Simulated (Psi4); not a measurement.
Property calculation, with input and output: BH5S

BH5S, computed with PBE/def2-TZVP, RKS (Psi4 1.11).

The geometry comes from this level: PBE0-D4/def2-TZVP.

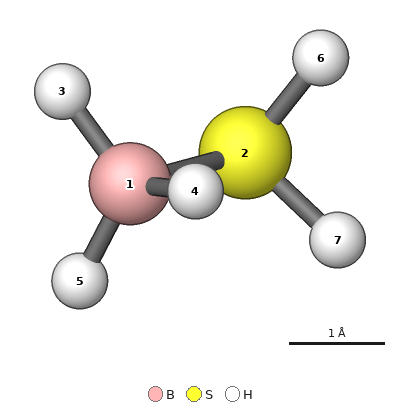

The input geometry (ball-and-stick view, seen at a tilt; atoms are numbered from 1 in the order of the input). Bond lengths as drawn: B–H 1.20 to 1.21 Å, B–S 1.98 Å and H–S 1.35 Å.

## Input file (job.inp)
```
memory 1600 MB

molecule {
  0 1
  B     -0.525600    -0.461500    -0.504300
  S      0.568600     0.977600     0.290900
  H     -1.623200     0.036400    -0.431500
  H     -0.344400    -1.447600     0.159700
  H     -0.075400    -0.482100    -1.624500
  H      0.286000     0.903800     1.604900
  H      1.775400     0.405500     0.458900
  symmetry c1
}

set {
  puream               true
  scf_type             pk
  dft_radial_points    250
  dft_spherical_points 1202
}

energy_value, wavefunction = energy("pbe/def2-TZVP", return_wfn=True)
oeprop(wavefunction, "DIPOLE", "QUADRUPOLE", "MULLIKEN_CHARGES", "LOWDIN_CHARGES")
print_variables()
```

Hardware: 1 thread of AMD EPYC (Zen 3), 16 GiB of memory available, shared host.

Run as:
```bash
psi4 job.inp job.out -n 1
```

## The program's output
```
Psi4 1.11 release

   => Loading Basis Set <=

    Name: DEF2-TZVP
    Role: ORBITAL
    Keyword: BASIS

         ---------------------------------------------------------
                                   SCF
                              RKS Reference
                        1 Threads,   1525 MiB Core
         ---------------------------------------------------------

  ==> Geometry <==

    Molecular point group: c1
    Full point group: C1

    Geometry (in Angstrom), charge = 0, multiplicity = 1:

       Center              X                  Y                   Z               Mass
    ------------   -----------------  -----------------  -----------------  -----------------
         B           -0.784059872657    -0.994325181625    -0.585879603839    11.009305360000
         S            0.310140127343     0.444774818375     0.209320396161    31.972071174400
         H           -1.881659872657    -0.496425181625    -0.513079603839     1.007825032230
         H           -0.602859872657    -1.980425181625     0.078120396161     1.007825032230
         H           -0.333859872657    -1.014925181625    -1.706079603839     1.007825032230
         H            0.027540127343     0.370974818375     1.523320396161     1.007825032230
         H            1.516940127343    -0.127325181625     0.377320396161     1.007825032230

  Running in c1 symmetry.

  Rotational constants: A =      2.24717  B =      0.36874  C =      0.36533 [cm^-1]
  Rotational constants: A =  67368.48668  B =  11054.67739  C =  10952.24697 [MHz]
  Nuclear repulsion =   54.745215361580158

  Charge       = 0
  Multiplicity = 1
  Electrons    = 26
  Nalpha       = 13
  Nbeta        = 13

  ==> Algorithm <==

  SCF Algorithm Type is PK.
  DIIS enabled.
  MOM disabled.
  Fractional occupation disabled.
  Guess Type is SAD.
  Energy threshold   = 1.00e-06
  Density threshold  = 1.00e-06
  Integral threshold = 1.00e-12

  ==> Primary Basis <==

  Basis Set: DEF2-TZVP
    Blend: DEF2-TZVP
    Number of shells: 44
    Number of basis functions: 98
    Number of Cartesian functions: 108
    Spherical Harmonics?: true
    Max angular momentum: 3

  ==> DFT Potential <==

   => LibXC <=

    Version 7.1.2

   => Composite Functional: PBE <=

    PBE GGA Exchange-Correlation Functional

    Deriv               =              1
    GGA                 =           TRUE
    Meta                =          FALSE

    Exchange Hybrid     =          FALSE
    MP2 Hybrid          =          FALSE

   => Exchange Functionals <=

    1.0000     XC_GGA_X_PBE

   => Correlation Functionals <=

    1.0000     XC_GGA_C_PBE

   => LibXC Density Thresholds  <==

    XC_GGA_C_PBE:  1.00E-12
    XC_GGA_X_PBE:  1.00E-15

   => Molecular Quadrature <=

    Radial Scheme          =       TREUTLER
    Pruning Scheme         =           NONE
    Nuclear Scheme         =       TREUTLER

    Blocking Scheme        =         OCTREE
    BS radius alpha        =              1
    Pruning alpha          =              1
    Radial Points          =            250
    Spherical Points       =           1202
    Total Points           =        1993348
    Total Blocks           =          12741
    Max Points             =            256
    Max Functions          =             97
    Weights Tolerance      =       1.00E-15

  ==> Integral Setup <==

  Using in-core PK algorithm.
   Calculation information:
      Number of atoms:                   7
      Number of AO shells:              44
      Number of primitives:             77
      Number of atomic orbitals:       108
      Number of basis functions:        98

      Integral cutoff                 1.00e-12
      Number of threads:                 1

  Performing in-core PK
  Using 23537052 doubles for integral storage.
  We computed 476251 shell quartets total.
  Whereas there are 490545 unique shell quartets.

  ==> DiskJK: Disk-Based J/K Matrices <==

    J tasked:                  Yes
    K tasked:                   No
    wK tasked:                  No
    Memory [MiB]:              703
    Schwarz Cutoff:          1E-12

  Cached 8.3% of DFT collocation blocks in 0.402 [GiB].

  Minimum eigenvalue in the overlap matrix is 2.3826055642E-03.
  Reciprocal condition number of the overlap matrix is 3.6815747263E-04.
    Using symmetric orthogonalization.

  ==> Pre-Iterations <==

  SCF Guess: Superposition of Atomic Densities via on-the-fly atomic UHF (no occupation information).

   -------------------------
    Irrep   Nso     Nmo
   -------------------------
     A         98      98
   -------------------------
    Total      98      98
   -------------------------

  ==> Iterations <==

                        Total Energy        Delta E     RMS |[F,P]|

   @RKS iter SAD:  -425.47686894866189   -4.25477e+02   0.00000e+00
   @RKS iter   1:  -425.50249984645933   -2.56309e-02   7.36222e-03 ADIIS/DIIS
   @RKS iter   2:  -425.04903711392103    4.53463e-01   9.58673e-03 ADIIS/DIIS
   @RKS iter   3:  -425.79546775676420   -7.46431e-01   1.62639e-03 ADIIS/DIIS
   @RKS iter   4:  -425.81003583630223   -1.45681e-02   7.03078e-04 ADIIS/DIIS
   @RKS iter   5:  -425.81244544695386   -2.40961e-03   1.64903e-04 ADIIS/DIIS
   @RKS iter   6:  -425.81257741470108   -1.31968e-04   4.95818e-05 DIIS
   @RKS iter   7:  -425.81259097174711   -1.35570e-05   6.78556e-06 DIIS
   @RKS iter   8:  -425.81259122545686   -2.53710e-07   2.14962e-06 DIIS
   @RKS iter   9:  -425.81259125421298   -2.87561e-08   3.82469e-07 DIIS
  Energy and wave function converged.

  ==> Post-Iterations <==

   Electrons on quadrature grid:
      Ntotal   =   26.0000000050 ; deviation = 4.981e-09

    Orbital Energies [Eh]
    ---------------------

    Doubly Occupied:

       1A    -88.114959     2A     -7.741281     3A     -6.452661
       4A     -5.762213     5A     -5.759470     6A     -5.753728
       7A     -0.742242     8A     -0.465559     9A     -0.452523
      10A     -0.369806    11A     -0.294855    12A     -0.267209
      13A     -0.257795

    Virtual:

      14A     -0.050036    15A     -0.034756    16A      0.012156
      17A      0.077329    18A      0.089071    19A      0.092768
      20A      0.111927    21A      0.127302    22A      0.133637
      23A      0.165850    24A      0.181070    25A      0.212608
      26A      0.244694    27A      0.244969    28A      0.266184
      29A      0.316434    30A      0.336938    31A      0.385839
      32A      0.432406    33A      0.438355    34A      0.490950
      35A      0.557725    36A      0.558113    37A      0.567930
      38A      0.593974    39A      0.672487    40A      0.696429
      41A      0.713613    42A      0.726906    43A      0.782059
      44A      0.918823    45A      0.928067    46A      1.055303
      47A      1.185639    48A      1.243033    49A      1.257816
      50A      1.292402    51A      1.303271    52A      1.331246
      53A      1.370221    54A      1.411517    55A      1.494485
      56A      1.507310    57A      1.526259    58A      1.569467
      59A      1.608314    60A      1.661725    61A      1.681344
      62A      1.692943    63A      1.701485    64A      1.735387
      65A      1.759845    66A      1.767928    67A      1.825307
      68A      1.882230    69A      1.888872    70A      1.905019
      71A      1.915192    72A      2.083631    73A      2.108666
      74A      2.120032    75A      2.143151    76A      2.236328
      77A      2.293400    78A      2.320424    79A      2.486789
      80A      2.492727    81A      2.506196    82A      2.522837
      83A      2.571469    84A      2.697554    85A      2.719116
      86A      2.767392    87A      2.915616    88A      2.954024
      89A      2.972188    90A      2.991283    91A      3.030970
      92A      3.049245    93A      3.210291    94A      8.698080
      95A      8.715288    96A      9.091978    97A     14.400254
      98A     18.799137

    Final Occupation by Irrep:
              A
    DOCC [    13 ]
    NA   [    13 ]
    NB   [    13 ]

  @RKS Final Energy:  -425.81259125421298

   => Energetics <=

    Nuclear Repulsion Energy =             54.7452153615801578
    One-Electron Energy =                -694.0210609525120162
    Two-Electron Energy =                 244.8100480314839444
    DFT Exchange-Correlation Energy =     -31.3467936947649548
    Empirical Dispersion Energy =           0.0000000000000000
    VV10 Nonlocal Energy =                  0.0000000000000000
    Total Energy =                       -425.8125912542129754

Computation Completed

Properties will be evaluated at   0.000000,   0.000000,   0.000000 [a0]

Properties computed using the SCF density matrix

 Multipole Moments:

 ------------------------------------------------------------------------------------
     Multipole            Electronic (a.u.)      Nuclear  (a.u.)        Total (a.u.)
 ------------------------------------------------------------------------------------

 L = 1.  Multiply by 2.5417464519 to convert [e a0] to [Debye]
 Dipole X            :          1.3834789           -0.4383346            0.9451443
 Dipole Y            :          2.8143022           -2.0850382            0.7292640
 Dipole Z            :          0.5715600            0.3388852            0.9104451
 Magnitude           :                                                    1.5013441

 ------------------------------------------------------------------------------------

	total time  =        102 seconds =       1.70 minutes

Properties will be evaluated at   0.000000,   0.000000,   0.000000 [a0]
OEProp: No title given, name of density matrix used for the following properties is 'SCF density'

 Multipole Moments:

 ------------------------------------------------------------------------------------
     Multipole            Electronic (a.u.)      Nuclear  (a.u.)        Total (a.u.)
 ------------------------------------------------------------------------------------

 L = 1.  Multiply by 2.5417464519 to convert [e a0] to [Debye]
 Dipole X            :          1.3834789           -0.4383346            0.9451443
 Dipole Y            :          2.8143022           -2.0850382            0.7292640
 Dipole Z            :          0.5715600            0.3388852            0.9104451
 Magnitude           :                                                    1.5013441

 L = 2.  Multiply by 1.3450342976 to convert [e a0^2] to [Debye ang]
 Quadrupole XX       :        -55.8728876           39.0322811          -16.8406065
 Quadrupole XY       :        -31.4319919           29.9579118           -1.4740802
 Quadrupole XZ       :        -19.8483924           19.4186791           -0.4297134
 Quadrupole YY       :        -67.6873414           48.0702324          -19.6171089
 Quadrupole YZ       :        -24.4575056           24.1082215           -0.3492842
 Quadrupole ZZ       :        -45.2061661           28.7836817          -16.4224843
 Traceless XX        :          0.3825774            0.4035493            0.7861268
 Traceless YY        :        -11.4318764            9.4415007           -1.9903757
 Traceless ZZ        :         11.0492990           -9.8450500            1.2042489

 ------------------------------------------------------------------------------------
  Mulliken Charges: (a.u.)
   Center  Symbol    Alpha    Beta     Spin     Total
       1     B     2.66365  2.66365  0.00000 -0.32730
       2     S     8.01455  8.01455  0.00000 -0.02909
       3     H     0.50302  0.50302  0.00000 -0.00604
       4     H     0.50038  0.50038  0.00000 -0.00076
       5     H     0.50302  0.50302  0.00000 -0.00605
       6     H     0.40768  0.40768  0.00000  0.18464
       7     H     0.40770  0.40770  0.00000  0.18460

   Total alpha = 13.00000, Total beta = 13.00000, Total charge =  0.00000

  Lowdin Charges: (a.u.)
   Center  Symbol    Alpha    Beta     Spin     Total
       1     B     2.95597  2.95597  0.00000 -0.91194
       2     S     7.69109  7.69109  0.00000  0.61783
       3     H     0.47341  0.47341  0.00000  0.05317
       4     H     0.47971  0.47971  0.00000  0.04058
       5     H     0.47343  0.47343  0.00000  0.05314
       6     H     0.46318  0.46318  0.00000  0.07364
       7     H     0.46321  0.46321  0.00000  0.07358

  Total alpha = 13.00000, Total beta = 13.00000, Total charge =  0.00000

  Variable Map:
  ----------------------------------------------------------------------------
  "CURRENT ENERGY"              =>    -425.812591254213
  "CURRENT REFERENCE ENERGY"    =>    -425.812591254213
  "DD SOLVATION ENERGY"         =>       0.000000000000
  "DFT FUNCTIONAL TOTAL ENERGY" =>    -425.812591254213
  "DFT TOTAL ENERGY"            =>    -425.812591254213
  "DFT VV10 ENERGY"             =>       0.000000000000
  "DFT XC ENERGY"               =>     -31.346793694765
  "GRID ELECTRONS ALPHA"        =>      13.000000002491
  "GRID ELECTRONS BETA"         =>      13.000000002491
  "GRID ELECTRONS TOTAL"        =>      26.000000004981
  "NUCLEAR REPULSION ENERGY"    =>      54.745215361580
  "ONE-ELECTRON ENERGY"         =>    -694.021060952512
  "PCM POLARIZATION ENERGY"     =>       0.000000000000
  "PE ENERGY"                   =>       0.000000000000
  "SCF ITERATION ENERGY"        =>    -425.812591254213
  "SCF ITERATIONS"              =>       9.000000000000
  "SCF TOTAL ENERGY"            =>    -425.812591254213
  "TWO-ELECTRON ENERGY"         =>     244.810048031484
  "XC GRID RADIAL POINTS"       =>     250.000000000000
  "XC GRID SPHERICAL POINTS"    =>    1202.000000000000
  "XC GRID TOTAL POINTS"        => 1993348.000000000000

  Array Variable Map:
  ----------------------------------------------------------------------------
  "CURRENT DIPOLE"              =>       0.945144268780 ... 0.910445147810 1 by 3
  "DIPOLE"                      =>       0.945144268780 ... 0.910445147810 1 by 3
  "QUADRUPOLE"                  =>     -16.840606497245 ... -16.422484327900 1 by 6
  "SCF DIPOLE"                  =>       0.945144268780 ... 0.910445147810 1 by 3
  "SCF TOTAL ENERGIES"          =>    -425.476868948662 ... -425.812591254213 1 by 10

    Psi4 run time: 0:01:41.58
```

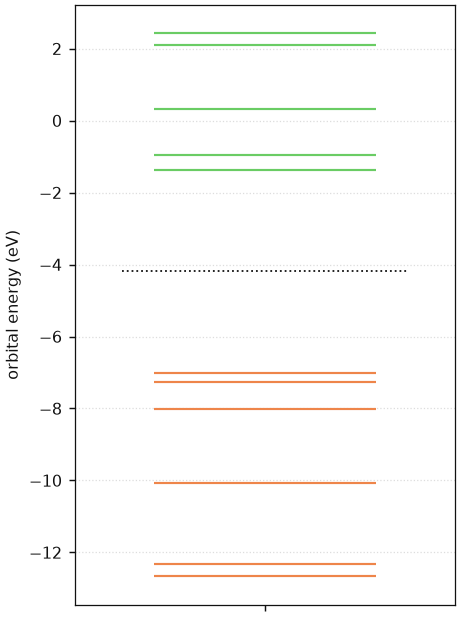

Orbital energies near the frontier; the dotted line parts filled from empty levels, and levels within 0.02 eV of each other stand side by side. Highest filled −7.01 eV, lowest empty −1.36 eV, 5.65 eV apart.

## Key numbers

| quantity | value |
| --- | --- |
| outcome | converged |
| total energy | −425.812591 hartree |
| basis functions | 98 |
| HOMO | −7.01 eV |
| LUMO | −1.36 eV |
| dipole moment | 3.82 D |
| wall time | 1.8 min |
| peak memory | 1 GiB |
